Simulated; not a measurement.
# Thickness series of a Mo/GaN/ZrN junction, part 3 of 7

Aim: the conductance of Mo/GaN/ZrN junctions as the barrier thickens. The lower electrode is Mo bcc(001), the upper one ZrN rock salt(001); the barrier is GaN zinc blende(001) (Ga and N faces). In the first transport cell, after relaxation, the nearest pair of electrode and barrier is Mo–Ga at 2.81 Å, at a slant, at the lower face and Zr–N at 2.22 Å, at a slant, at the upper one. All share a net of side 3.184 Å, which strains the lower electrode by +1.1 %, the upper one by -2.1 % and the barrier by -1.0 %, against typed lattice constants near PBE's. The first steps treat the bulk electrodes alone.

PBE DFT, plane waves, PAW files (the session's first sound run).

So far: The structure; Layer spacing of the electrode, 2 atoms, electrode Mo bcc(001); Layer spacing of the electrode, 4 atoms, electrode ZrN rock salt(001).

### Step 4. Relaxing the interfaces

System of this step: Mo/GaN/ZrN. The cell holds 20 atoms: 4 Mo, 4 Ga, 8 N and 4 Zr. Its edges and angles: a = 3.184 Å, b = 3.184 Å, c = 39.333 Å, α = 90.0°, β = 90.0°, γ = 90.0°. Vacuum lies along c.

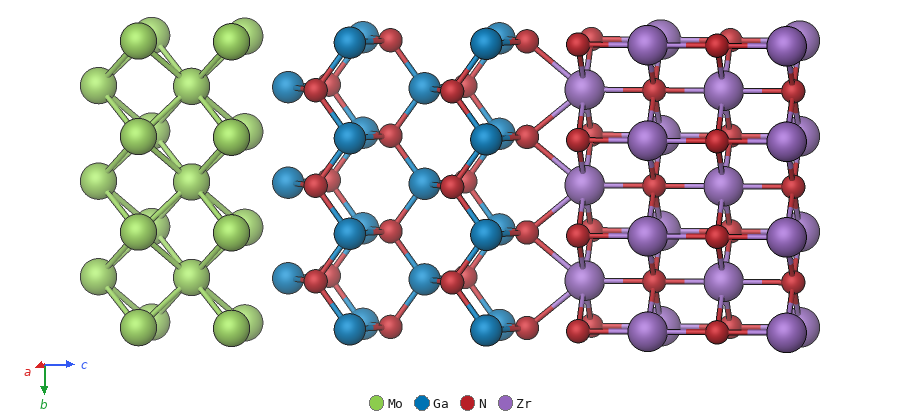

The cell of this step (molybdenum green, gallium blue, nitrogen red, zirconium purple). 1×3×1 cells are drawn. Some periodic images of atoms are drawn too.

Tunnelling depends exponentially on distance, so the interfaces are relaxed first. A short slab in vacuum serves: only the barrier and the layers next to it are taken over, and later cells can add or drop layers in the barrier's middle. The dipole correction removes the field that unlike faces would set up across the vacuum.

input.yaml

```yaml
crystal:
  lattice:
    - [3.184, 0.0, 0.0]
    - [0.0, 3.184, 0.0]
    - [0.0, 0.0, 39.3334969492]
  atoms:
    - { symbol: Mo, position: [0.5, 0.5, 0.2033889845] }
    - { symbol: Mo, position: [0.0, 0.0, 0.2431286497] }
    - { symbol: Mo, position: [0.5, 0.5, 0.2828683149] }
    - { symbol: Mo, position: [0.0, 0.0, 0.3226079801] }
    - { symbol: Ga, position: [0.5, 0.5, 0.3653557592] }
    - { symbol: "N", position: [0.0, 0.5, 0.3944848804] }
    - { symbol: Ga, position: [0.0, 0.0, 0.4236140017] }
    - { symbol: "N", position: [0.5, 0.0, 0.452743123] }
    - { symbol: Ga, position: [0.5, 0.5, 0.4818722443] }
    - { symbol: "N", position: [0.0, 0.5, 0.5110013656] }
    - { symbol: Ga, position: [0.0, 0.0, 0.5401304868] }
    - { symbol: "N", position: [0.5, 0.0, 0.5692596081] }
    - { symbol: "N", position: [0.0, 0.0, 0.6185947759] }
    - { symbol: Zr, position: [0.5, 0.5, 0.6185947759] }
    - { symbol: "N", position: [0.5, 0.5, 0.6779335224] }
    - { symbol: Zr, position: [0.0, 0.0, 0.6779335224] }
    - { symbol: "N", position: [0.0, 0.0, 0.737272269] }
    - { symbol: Zr, position: [0.5, 0.5, 0.737272269] }
    - { symbol: "N", position: [0.5, 0.5, 0.7966110155] }
    - { symbol: Zr, position: [0.0, 0.0, 0.7966110155] }
kpoints:
  mp_grid: { grid: [8, 8, 1] }
scf:
  occupations: { method: fermi_dirac, width: 0.1 }
  max_iter: 150
hamiltonian:
  xc: pbe
efield:
  axis: 3
  dipole_correction: true
relax:
  f_tol: 0.04
  max_steps: 60
output:
  forces: true
```

The run is started by

```sh
dft run input.yaml --threads 4 --pin off --max-ram 10240MiB --backend cpu --events-out ev --progress --plain --runs-dir out
```

Numbers of over 12 decimals in the logs are rounded to 6 here.

Log:

```text
[...]
Crystal: 20 atoms, lattice volume = 398.757 Å³
Basis set: ecut = 420 eV, 7819 PW (Γ), exchange–correlation on 48×48×540 points (8 copies of the dense FFT grid, shifted against one another)
Bands: 118, of which v1, the nominal top of the filled ones, is band 98 counted from 1 (97 counted from 0)
Symmetry: 4 space group operations
[...]
k-points: 25 of 64
[...]
SCF iter   1: F=—  HF=-54774.611468 eV  |F-HF|=—  |Δ(HF+E_count)|=         —  Δρ=1.09e-2  dr2=2.19e1  ethr=1.77e-3  p=0.050 e·Å  D=2.25e-2 V/Å  ΔV_dip=-0.89 eV  dr2_dipole=3.00e1  V_vac-E_F(+/−)=3.02/3.89 eV  ⟨swp⟩=7.7  Hψ=12551  notcnv=0  defer=2
efield: sawtooth ramp at fractional position 0.9500 (placed from the atoms, in the widest stretch of the axis that holds none; the zero of the levels goes with the place), width 0.1000; the density the first Hamiltonian is built on has a dipole p = 0.050 e·Å; the dipole correction subtracts the counter field D = 2.25e-2 V/Å, which shifts the + side's vacuum level by -0.89 eV against the − side's; the planar-averaged density in the ramp window peaks in size at 1.6e-4 e/Å³
[...]
SCF iter   2: F=—  HF=-54774.500477 eV  |F-HF|=—  |Δ(HF+E_count)|=   1.11e-1  Δρ=1.11e-2  dr2=8.11e0  ethr=1.77e-3  p=0.097 e·Å  D=4.40e-2 V/Å  ΔV_dip=-1.73 eV  dr2_dipole=4.39e0  V_vac-E_F(+/−)=2.09/3.82 eV  ⟨swp⟩=2.7  Hψ=3927  notcnv=0  defer=32
[...]
SCF iter   8: F=-54774.385118 eV  HF=-54774.385120 eV  |F-HF|=1.48e-6  |Δ(HF+E_count)|=   5.47e-7  Δρ=1.42e-5  dr2=2.38e-6  ethr=2.04e-8  p=0.069 e·Å  D=3.14e-2 V/Å  ΔV_dip=-1.24 eV  dr2_dipole=7.12e-10  V_vac-E_F(+/−)=2.60/3.84 eV  ⟨swp⟩=4.0  Hψ=8930  notcnv=0
WARN: efield: at this solve's end the planar-averaged density reaches 6.97e-5 e/Å³ inside the ramp window [0.9246, 0.0754] (bound 1e-5 e/Å³); the window's nearer edge stands 5.03 Å from this solve's nearest atom along the axis. Its work functions, free energy, forces, stress, dipole, levels and responses can be off, and this figure does not tell by how much. A short vacuum, a low `basis.ecutwfc` or `basis.ecutrho_ratio` and negative occupations (`scf.occupations.method`) can put density there. See the manual's quickstart, § The vacuum guard
SCF 1 converged in 8 iterations: F = -54774.385118 eV  dr2 = 2.38e-6
[...]
relax step   1: F+E_penalty+E_count = -54774.38511807 eV  Δ(F+E_penalty+E_count) = +0.000e0 eV  max|allowed force component| = 4.441e0 eV/Å  Δτ_max = 0.0000 Å  (8 SCF iters, dr2 threshold 4.00e-5 eV, accepted)
[...]
SCF iter   1: F=—  HF=-54776.248403 eV  |F-HF|=—  |Δ(HF+E_count)|=         —  Δρ=1.26e-2  dr2=7.62e-1  ethr=3.85e-4  p=0.069 e·Å  D=3.14e-2 V/Å  ΔV_dip=-1.24 eV  dr2_dipole=7.56e-3  V_vac-E_F(+/−)=2.67/3.90 eV  ⟨swp⟩=1.2  Hψ=10577  notcnv=0  defer=22
efield: sawtooth ramp at fractional position 0.9500 (handed on by an earlier solve), width 0.1000; the density the first Hamiltonian is built on has a dipole p = 0.069 e·Å; the dipole correction subtracts the counter field D = 3.14e-2 V/Å, which shifts the + side's vacuum level by -1.24 eV against the − side's; the planar-averaged density in the ramp window peaks in size at 6.4e-5 e/Å³
[...]
SCF iter   2: F=—  HF=-54776.691810 eV  |F-HF|=—  |Δ(HF+E_count)|=   4.43e-1  Δρ=2.49e-2  dr2=4.93e0  ethr=3.85e-4  p=0.088 e·Å  D=3.97e-2 V/Å  ΔV_dip=-1.56 eV  dr2_dipole=5.16e-5  V_vac-E_F(+/−)=2.19/3.75 eV  ⟨swp⟩=4.1  Hψ=8834  notcnv=0  defer=30  recentre
[...]
SCF iter   8: F=-54776.113857 eV  HF=-54776.113879 eV  |F-HF|=2.22e-5  |Δ(HF+E_count)|=   1.02e-5  Δρ=2.54e-5  dr2=9.39e-6  ethr=5.10e-8  p=0.091 e·Å  D=4.12e-2 V/Å  ΔV_dip=-1.62 eV  dr2_dipole=1.49e-5  V_vac-E_F(+/−)=2.17/3.79 eV  ⟨swp⟩=3.0  Hψ=10949  notcnv=0
[...]
SCF 2 converged in 8 iterations: F = -54776.113857 eV  dr2 = 9.39e-6
relax step   2: F+E_penalty+E_count = -54776.11385718 eV  Δ(F+E_penalty+E_count) = -1.729e0 eV  max|allowed force component| = 3.040e0 eV/Å  Δτ_max = 0.1960 Å  (8 SCF iters, dr2 threshold 1.00e-4 eV, accepted)
SCF iter   1: F=—  HF=-54776.694450 eV  |F-HF|=—  |Δ(HF+E_count)|=         —  Δρ=8.84e-3  dr2=2.46e0  ethr=2.30e-3  p=0.091 e·Å  D=4.12e-2 V/Å  ΔV_dip=-1.62 eV  dr2_dipole=6.33e-1  V_vac-E_F(+/−)=2.17/3.79 eV  ⟨swp⟩=5.4  Hψ=7342  notcnv=0  defer=15
[...]
SCF iter  10: F=-54776.473775 eV  HF=-54776.473778 eV  |F-HF|=2.31e-6  |Δ(HF+E_count)|=   2.54e-5  Δρ=2.69e-5  dr2=4.06e-6  ethr=5.10e-8  p=0.083 e·Å  D=3.76e-2 V/Å  ΔV_dip=-1.48 eV  dr2_dipole=3.62e-7  V_vac-E_F(+/−)=2.32/3.80 eV  ⟨swp⟩=3.0  Hψ=10305  notcnv=0
[...]
SCF 3 converged in 10 iterations: F = -54776.473775 eV  dr2 = 4.06e-6
relax step   3: F+E_penalty+E_count = -54776.47377535 eV  Δ(F+E_penalty+E_count) = -3.599e-1 eV  max|allowed force component| = 1.146e0 eV/Å  Δτ_max = 0.1949 Å  (10 SCF iters, dr2 threshold 1.00e-4 eV, accepted)
[...]
relax step   4: F+E_penalty+E_count = -54776.49533923 eV  Δ(F+E_penalty+E_count) = -2.156e-2 eV  max|allowed force component| = 7.716e-1 eV/Å  Δτ_max = 0.1463 Å  (7 SCF iters, dr2 threshold 1.00e-4 eV, accepted)
[...]
relax step   5: F+E_penalty+E_count = -54776.56743541 eV  Δ(F+E_penalty+E_count) = -7.210e-2 eV  max|allowed force component| = 1.953e-1 eV/Å  Δτ_max = 0.0890 Å  (6 SCF iters, dr2 threshold 8.46e-5 eV, accepted)
[...]
relax step   6: F+E_penalty+E_count = -54776.57219771 eV  Δ(F+E_penalty+E_count) = -4.762e-3 eV  max|allowed force component| = 1.578e-1 eV/Å  Δτ_max = 0.0407 Å  (7 SCF iters, dr2 threshold 2.44e-6 eV, accepted)
[...]
relax step   7: F+E_penalty+E_count = -54776.57499836 eV  Δ(F+E_penalty+E_count) = -2.801e-3 eV  max|allowed force component| = 4.642e-2 eV/Å  Δτ_max = 0.0200 Å  (8 SCF iters, accepted)
SCF iter   1: F=—  HF=-54776.575154 eV  |F-HF|=—  |Δ(HF+E_count)|=         —  Δρ=3.82e-4  dr2=6.80e-3  ethr=1.49e-5  p=0.080 e·Å  D=3.64e-2 V/Å  ΔV_dip=-1.43 eV  dr2_dipole=1.01e-2  V_vac-E_F(+/−)=2.37/3.81 eV  ⟨swp⟩=2.0  Hψ=4903  notcnv=0  defer=36
[...]
SCF iter   6: F=-54776.575228 eV  HF=-54776.575228 eV  |F-HF|=1.32e-8  |Δ(HF+E_count)|=   6.39e-8  Δρ=3.75e-6  dr2=6.58e-8  ethr=5.10e-11  p=0.079 e·Å  D=3.58e-2 V/Å  ΔV_dip=-1.41 eV  dr2_dipole=1.67e-9  V_vac-E_F(+/−)=2.39/3.80 eV  ⟨swp⟩=5.9  Hψ=11194  notcnv=0
SCF 8 converged in 6 iterations: F = -54776.575228 eV  dr2 = 6.58e-8
relax step   8: F+E_penalty+E_count = -54776.57522790 eV  Δ(F+E_penalty+E_count) = -2.295e-4 eV  max|allowed force component| = 3.443e-2 eV/Å  Δτ_max = 0.0069 Å  (6 SCF iters, accepted)
SCF converged after 6 iterations
Free energy (F): -54776.575228 eV
[...]
Internal energy: -54776.378297 eV  (E = F + TS)
E sigma→0 (E₀):  -54776.476763 eV
Entropy (-TS):   -0.196931 eV (-9.847 meV/atom)
Fermi energy:    8.808373 eV
Dipole field:    D = 0.035806 V/Å  (p = 0.078904 e·Å, saw-weighted, corrected)
Work function:   Φ+ = 2.3949 eV   Φ− = 3.8033 eV
Levels:          The Fermi level and band energies are counted from a zero that moves with the ramp; work functions are not
[...]
--- Forces (eV/Å), atoms counted from 1 ---
  atom   1  Mo     0.00000000     0.00000000    -0.00313163
  atom   2  Mo     0.00000000     0.00000000     0.00471042
  atom   3  Mo     0.00000000     0.00000000    -0.00404271
  atom   4  Mo     0.00000000     0.00000000     0.00182096
  atom   5  Ga     0.00000000     0.00000000    -0.00614334
  atom   6  N      0.00000000     0.00000000    -0.00042746
  atom   7  Ga     0.00000000     0.00000000     0.01535670
  atom   8  N      0.00000000     0.00000000    -0.01164586
  atom   9  Ga     0.00000000     0.00000000     0.00940413
  atom  10  N      0.00000000     0.00000000    -0.00690736
  atom  11  Ga     0.00000000     0.00000000    -0.00109894
  atom  12  N      0.00000000     0.00000000     0.00614947
  atom  13  N      0.00000000     0.00000000     0.00809749
  atom  14  Zr     0.00000000     0.00000000    -0.00544329
  atom  15  N      0.00000000     0.00000000     0.01399432
  atom  16  Zr     0.00000000     0.00000000    -0.01553282
  atom  17  N      0.00000000     0.00000000     0.00453536
  atom  18  Zr     0.00000000     0.00000000    -0.03073464
  atom  19  N      0.00000000     0.00000000    -0.01329229
  atom  20  Zr     0.00000000     0.00000000     0.03443304
  max |Σ_I F_I| component: 1.02e-4 eV/Å
--- Relaxed structure (8 steps of the walk, 8 accepted, 0 SCFs on fresh bases) ---
  F+E_penalty+E_count = -54776.57522790 eV   max|allowed force component| = 3.443e-2 eV/Å
  atoms:
    - { symbol: Mo, position: [0.5, 0.5, 0.207785] }
    - { symbol: Mo, position: [0.0, 0.0, 0.241688] }
    - { symbol: Mo, position: [0.5, 0.5, 0.284376] }
    - { symbol: Mo, position: [0.0, 0.0, 0.319893] }
    - { symbol: Ga, position: [0.5, 0.5, 0.362745] }
    - { symbol: N, position: [0.0, 0.5, 0.393731] }
    - { symbol: Ga, position: [0.0, 0.0, 0.423083] }
    - { symbol: N, position: [0.5, 0.0, 0.452173] }
    - { symbol: Ga, position: [0.5, 0.5, 0.481596] }
    - { symbol: N, position: [0.0, 0.5, 0.510545] }
    - { symbol: Ga, position: [0.0, 0.0, 0.540102] }
    - { symbol: N, position: [0.5, 0.0, 0.569042] }
    - { symbol: N, position: [0.0, 0.0, 0.624437] }
    - { symbol: Zr, position: [0.5, 0.5, 0.608534] }
    - { symbol: N, position: [0.5, 0.5, 0.679418] }
    - { symbol: Zr, position: [0.0, 0.0, 0.678304] }
    - { symbol: N, position: [0.0, 0.0, 0.738374] }
    - { symbol: Zr, position: [0.5, 0.5, 0.739640] }
    - { symbol: N, position: [0.5, 0.5, 0.800627] }
    - { symbol: Zr, position: [0.0, 0.0, 0.795186] }
```

Elapsed: 5.1 min, on 4 threads of Arm Neoverse V1, shared host; peak memory 1.8 GiB; 20 min of CPU time.

Step by step:

```
step  energy less that of the first step (eV)  largest force component (eV/Å)
   1                                   0.0000                          4.4414
   2                                  -1.7287                          3.0405
   3                                  -2.0887                          1.1461
   4                                  -2.1102                          0.7716
   5                                  -2.1823                          0.1953
   6                                  -2.1871                          0.1578
   7                                  -2.1899                          0.0464
   8                                  -2.1901                          0.0344
```

Forces are held to the 4 operations that the run works with; a distortion that breaks them can't arise in this run.

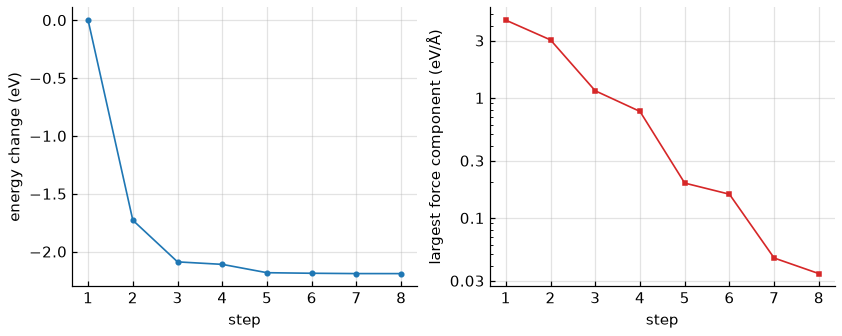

Energy and largest force along the relaxation.

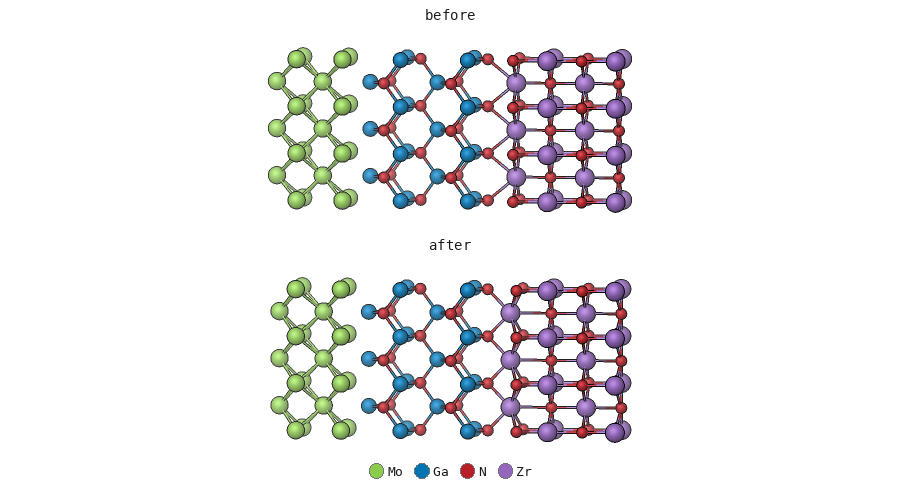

The structure before and after the relaxation, drawn at the same scale.

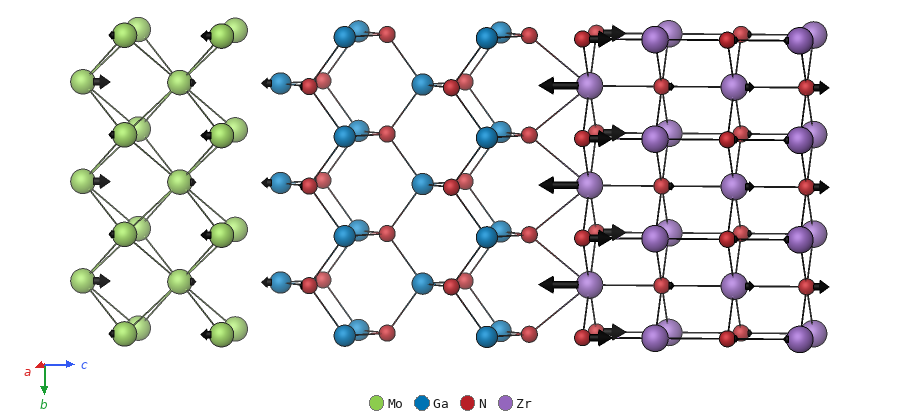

Displacements in the relaxation, exaggerated; the longest in the cell stands for 0.40 Å. 1×3×1 cells are drawn. Some periodic images of atoms are drawn too.

The atoms that moved most (Å):

```
atom     dx     dy      dz  length
Zr14  0.000  0.000  -0.396   0.396
 N13  0.000  0.000   0.230   0.230
 Mo1  0.000  0.000   0.173   0.173
 N19  0.000  0.000   0.158   0.158
 Mo4  0.000  0.000  -0.107   0.107
 Ga5  0.000  0.000  -0.103   0.103
Zr18  0.000  0.000   0.093   0.093
 Mo3  0.000  0.000   0.059   0.059
```

The relaxed structure:

```cif
data_structure
_symmetry_space_group_name_H-M 'P 1'
_symmetry_Int_Tables_number 1
_cell_length_a 3.1840
_cell_length_b 3.1840
_cell_length_c 39.3335
_cell_angle_alpha 90.000
_cell_angle_beta 90.000
_cell_angle_gamma 90.000
_cell_volume 398.76
loop_
_atom_site_label
_atom_site_type_symbol
_atom_site_fract_x
_atom_site_fract_y
_atom_site_fract_z
_atom_site_occupancy
Mo1 Mo 0.50000 0.50000 0.20778 1
Mo2 Mo 0.00000 0.00000 0.24169 1
Mo3 Mo 0.50000 0.50000 0.28438 1
Mo4 Mo 0.00000 0.00000 0.31989 1
Ga5 Ga 0.50000 0.50000 0.36275 1
N6 N 0.00000 0.50000 0.39373 1
Ga7 Ga 0.00000 0.00000 0.42308 1
N8 N 0.50000 0.00000 0.45217 1
Ga9 Ga 0.50000 0.50000 0.48160 1
N10 N 0.00000 0.50000 0.51054 1
Ga11 Ga 0.00000 0.00000 0.54010 1
N12 N 0.50000 0.00000 0.56904 1
N13 N 0.00000 0.00000 0.62444 1
Zr14 Zr 0.50000 0.50000 0.60853 1
N15 N 0.50000 0.50000 0.67942 1
Zr16 Zr 0.00000 0.00000 0.67830 1
N17 N 0.00000 0.00000 0.73837 1
Zr18 Zr 0.50000 0.50000 0.73964 1
N19 N 0.50000 0.50000 0.80063 1
Zr20 Zr 0.00000 0.00000 0.79519 1
```

This step gave:

- free energy: -54776.5752 eV
- Fermi energy: 8.808 eV

The largest force component on a free atom ends at 0.034 eV/Å. At one or more of this run's solves the program warned of density in the dipole ramp over its bound, where dipole, forces and levels can be off.

(Part 3 of 7 ends here.)

[Logs are printed without paths, hosts, clocks, repeated set-up lines and the standing remarks that a program may print on its own settings, such as how far it seeks lower states.]

[Hosts, paths, dates, database ids (printed as entryN), source tags and the programs' standing remarks are cut or masked in the printed files.]
